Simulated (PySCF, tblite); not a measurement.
**C5H14OSeSi: geometry, infrared bands and NMR shifts**

What infrared bands and NMR shifts should C5H14OSeSi (`CC[SiH2]O[C@@H](C)[Se]C`) show?

Programs: tblite 0.8.0 and PySCF 2.14.0, with density-fitted response routines of our own. Each step states its level of theory. These are calculated values for one molecule in the gas phase, unless marked as measured. Atoms are numbered from 0 throughout.

## (1) The starting structure

22 atoms, charge 0, multiplicity 1; geometry from: force field or distance geometry start.

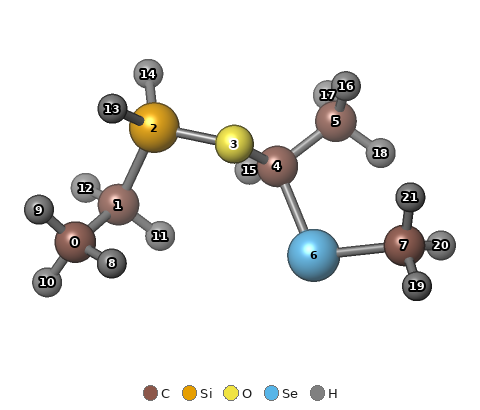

The starting geometry (carbon brown, silicon amber, oxygen yellow, selenium blue, hydrogen grey), atoms numbered.

## (2) Geometry optimisation with GFN2-xTB

The job: settings as JSON, then the geometry in Å.

```
{"job": {"kind": "relax", "xc": "GFN2-xTB", "basis": "xTB"}, "charge": 0, "multiplicity": 1}
C      3.266900     0.519300    -0.783900
C      2.398600    -0.489200    -0.055900
Si     1.527400     0.313500     1.393200
O     -0.066900     0.714200     0.920900
C     -0.841600    -0.311800     0.456100
C     -2.065400    -0.614200     1.282400
Se    -1.448600    -0.078300    -1.387000
C     -3.305400     0.500700    -1.352700
H      2.536400     1.209100    -1.296600
H      3.916400     1.090200    -0.104300
H      3.916200     0.003400    -1.522400
H      1.632600    -0.927800    -0.726600
H      3.069500    -1.301000     0.365200
H      2.276500     1.521500     1.781800
H      1.613600    -0.614100     2.517100
H     -0.235200    -1.237100     0.472500
H     -2.358700     0.228500     1.931500
H     -1.896700    -1.549400     1.856200
H     -2.904400    -0.784700     0.585100
H     -3.526900     1.145600    -2.214600
H     -3.991600    -0.385700    -1.370200
H     -3.523200     1.066700    -0.426100
```

Run with:

```
OMP_NUM_THREADS=1 python probes_run.py task.json out
```

The driver reads the jobs from task.json and runs them one after another.

Log:

```text
step      E/eV     max force
  0    -729.84482    1.777
  1    -730.07594    0.988
  2    -730.16996    0.510
  3    -730.22076    0.553
  4    -730.28603    0.488
  5    -730.32457    0.540
  6    -730.37111    0.530
  7    -730.41096    0.404
  8    -730.44490    0.456
  9    -730.47119    0.432
 10    -730.49560    0.333
 11    -730.51804    0.302
 12    -730.53435    0.289
 13    -730.54401    0.288
 14    -730.55130    0.196
 15    -730.55834    0.206
 16    -730.56451    0.176
 17    -730.56909    0.185
 18    -730.57240    0.115
 19    -730.57549    0.126
 20    -730.57910    0.153
 21    -730.58299    0.168
 22    -730.58662    0.156
 23    -730.59025    0.158
 24    -730.59472    0.180
 25    -730.60058    0.249
 26    -730.60715    0.269
 27    -730.61274    0.162
 28    -730.61666    0.160
 29    -730.61997    0.146
 30    -730.62387    0.182
 31    -730.62801    0.170
 32    -730.63163    0.178
 33    -730.63477    0.182
 34    -730.63790    0.176
 35    -730.64125    0.226
 36    -730.64464    0.176
 37    -730.64729    0.097
 38    -730.64880    0.093
 39    -730.64955    0.083
 40    -730.65128    0.086
 41    -730.65272    0.081
 42    -730.65403    0.087
 43    -730.65494    0.087
 44    -730.65586    0.080
 45    -730.65685    0.098
 46    -730.65803    0.087
 47    -730.65933    0.080
 48    -730.66035    0.070
 49    -730.66153    0.070
 50    -730.66291    0.084
 51    -730.66451    0.087
 52    -730.66624    0.102
 53    -730.66825    0.121
 54    -730.67069    0.122
 55    -730.67333    0.121
 56    -730.67591    0.101
 57    -730.67830    0.137
 58    -730.68023    0.168
 59    -730.68282    0.134
 60    -730.68584    0.118
 61    -730.69074    0.131
 62    -730.69295    0.128
 63    -730.69622    0.182
 64    -730.69850    0.205
 65    -730.70230    0.144
 66    -730.70517    0.099
 67    -730.70743    0.092
 68    -730.70961    0.135
 69    -730.71290    0.135
 70    -730.71606    0.147
 71    -730.71908    0.121
 72    -730.72141    0.094
 73    -730.72463    0.117
 74    -730.72666    0.139
 75    -730.72978    0.151
 76    -730.73181    0.103
 77    -730.73389    0.085
 78    -730.73591    0.103
 79    -730.73784    0.103
 80    -730.74038    0.097
 81    -730.74359    0.107
 82    -730.74621    0.115
 83    -730.74860    0.139
 84    -730.75134    0.129
 85    -730.75375    0.197
 86    -730.75746    0.146
 87    -730.76110    0.105
 88    -730.76667    0.146
 89    -730.76845    0.150
 90    -730.77118    0.164
 91    -730.77517    0.102
 92    -730.77669    0.087
 93    -730.77834    0.085
 94    -730.77912    0.082
 95    -730.77975    0.092
 96    -730.78058    0.093
 97    -730.78145    0.080
 98    -730.78226    0.075
 99    -730.78342    0.100
100    -730.78486    0.111
101    -730.78635    0.086
102    -730.78753    0.090
103    -730.78861    0.085
104    -730.78981    0.099
105    -730.79080    0.141
106    -730.79216    0.093
107    -730.79311    0.053
108    -730.79386    0.054
109    -730.79419    0.048
110    -730.79469    0.039
111    -730.79496    0.036
112    -730.79515    0.028
113    -730.79528    0.032
114    -730.79543    0.025
115    -730.79559    0.031
116    -730.79576    0.028
117    -730.79591    0.028
118    -730.79605    0.029
119    -730.79622    0.027
120    -730.79642    0.026
121    -730.79663    0.029
122    -730.79685    0.032
123    -730.79710    0.034
124    -730.79747    0.043
125    -730.79804    0.046
126    -730.79879    0.051
127    -730.79956    0.052
128    -730.80015    0.041
129    -730.80060    0.041
130    -730.80105    0.042
131    -730.80154    0.053
132    -730.80196    0.047
133    -730.80225    0.033
134    -730.80243    0.031
135    -730.80261    0.030
136    -730.80282    0.029
137    -730.80305    0.027
138    -730.80331    0.027
139    -730.80357    0.033
140    -730.80382    0.030
141    -730.80403    0.025
142    -730.80419    0.031
143    -730.80434    0.029
144    -730.80452    0.036
145    -730.80475    0.040
146    -730.80514    0.041
147    -730.80538    0.035
148    -730.80568    0.034
149    -730.80596    0.037
150    -730.80631    0.039
151    -730.80672    0.046
152    -730.80718    0.057
153    -730.80762    0.056
154    -730.80800    0.042
155    -730.80834    0.042
156    -730.80856    0.032
157    -730.80869    0.031
158    -730.80881    0.031
159    -730.80898    0.033
160    -730.80924    0.040
161    -730.80950    0.034
162    -730.80974    0.041
163    -730.80998    0.047
164    -730.81027    0.060
165    -730.81064    0.044
166    -730.81104    0.033
167    -730.81122    0.036
168    -730.81140    0.047
169    -730.81161    0.045
170    -730.81188    0.036
171    -730.81215    0.045
172    -730.81237    0.043
173    -730.81255    0.050
174    -730.81274    0.035
175    -730.81295    0.025
176    -730.81308    0.027
177    -730.81324    0.031
178    -730.81340    0.027
179    -730.81358    0.027
180    -730.81376    0.028
181    -730.81397    0.029
182    -730.81422    0.035
183    -730.81447    0.034
184    -730.81468    0.030
185    -730.81486    0.028
186    -730.81504    0.029
187    -730.81522    0.026
188    -730.81537    0.025
189    -730.81549    0.024
190    -730.81560    0.026
191    -730.81571    0.021
192    -730.81582    0.019
193    -730.81594    0.022
194    -730.81605    0.025
195    -730.81616    0.024
196    -730.81630    0.022
197    -730.81654    0.023
198    -730.81678    0.028
199    -730.81705    0.030
200    -730.81731    0.041
201    -730.81761    0.058
202    -730.81792    0.057
203    -730.81822    0.045
204    -730.81846    0.030
205    -730.81862    0.047
206    -730.81879    0.033
207    -730.81898    0.024
208    -730.81916    0.031
209    -730.81936    0.038
210    -730.81957    0.037
211    -730.81982    0.034
212    -730.82007    0.036
213    -730.82034    0.046
214    -730.82068    0.047
215    -730.82108    0.046
216    -730.82161    0.038
217    -730.82221    0.069
218    -730.82315    0.101
219    -730.82465    0.115
220    -730.82053    0.238
221    -730.82715    0.177
222    -730.82711    0.185
223    -730.83047    0.086
224    -730.83215    0.167
225    -730.83462    0.073
226    -730.83749    0.091
227    -730.83881    0.116
228    -730.84032    0.073
229    -730.84165    0.094
230    -730.84314    0.071
231    -730.84401    0.115
232    -730.84500    0.058
233    -730.84589    0.063
234    -730.84710    0.073
235    -730.84827    0.104
236    -730.85007    0.117
237    -730.85199    0.130
238    -730.85369    0.154
239    -730.85635    0.098
240    -730.85878    0.155
241    -730.86021    0.118
242    -730.86209    0.104
243    -730.86353    0.122
244    -730.86419    0.129
245    -730.86524    0.179
246    -730.86648    0.071
247    -730.86765    0.062
248    -730.86870    0.094
249    -730.86942    0.076
250    -730.86991    0.038
251    -730.87044    0.054
252    -730.87112    0.059
253    -730.87192    0.080
254    -730.87265    0.056
255    -730.87353    0.056
256    -730.87451    0.073
257    -730.87524    0.078
258    -730.87644    0.092
259    -730.87776    0.078
260    -730.87891    0.075
261    -730.87954    0.063
262    -730.87998    0.097
263    -730.88058    0.058
264    -730.88102    0.030
265    -730.88158    0.032
266    -730.88200    0.041
267    -730.88227    0.030
268    -730.88247    0.032
269    -730.88260    0.023
270    -730.88271    0.023
271    -730.88281    0.020
272    -730.88288    0.020
273    -730.88294    0.019
274    -730.88300    0.016
275    -730.88304    0.014
276    -730.88307    0.013
277    -730.88310    0.012
278    -730.88314    0.010
```

Wall time 2.9 s (1 thread of Arm Neoverse V1, shared host); peak memory 0.18 GiB.

The steps of the relaxation: (not every step is listed)

```tsv
step	energy from step 0 (eV)	largest force (eV/Å)
0	0.0000	1.7771
1	-0.2311	0.9881
2	-0.3251	0.5103
3	-0.3759	0.5532
4	-0.4412	0.4875
5	-0.4797	0.5402
6	-0.5263	0.5297
7	-0.5661	0.4041
8	-0.6001	0.4565
34	-0.7931	0.1757
60	-0.8410	0.1178
86	-0.9126	0.1457
112	-0.9503	0.0284
138	-0.9585	0.0269
164	-0.9654	0.0598
190	-0.9708	0.0265
216	-0.9768	0.0377
242	-1.0173	0.1045
268	-1.0376	0.0321
273	-1.0381	0.0189
274	-1.0382	0.0157
275	-1.0382	0.0143
276	-1.0382	0.0127
277	-1.0383	0.0117
278	-1.0383	0.0100
```

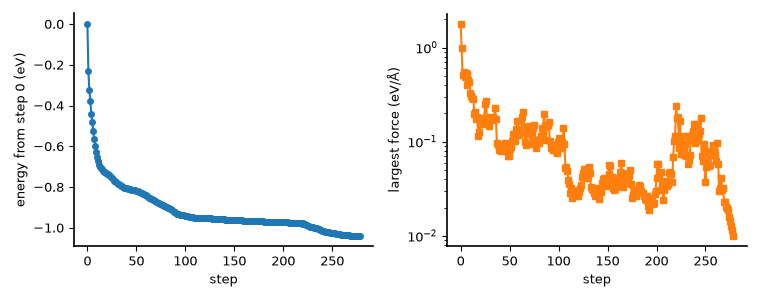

Energy and largest force along the relaxation.

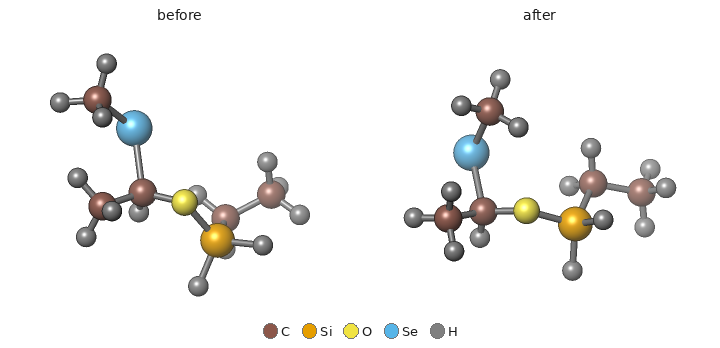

The geometry before (left) and after (right).

Distances of close pairs at the start and the end, largest changes first:

```tsv
bond	before (Å)	after (Å)	change (Å)
Si2–O3	1.710	1.634	-0.076
C4–Se6	1.954	2.013	+0.058
C1–H12	1.134	1.094	-0.041
C0–H8	1.128	1.088	-0.040
C7–H20	1.121	1.087	-0.034
C1–Si2	1.872	1.902	+0.030
C0–H10	1.110	1.088	-0.022
C5–H17	1.110	1.089	-0.021
```

The end geometry stands in the next job.

(Part 1 of 2 ends here.)
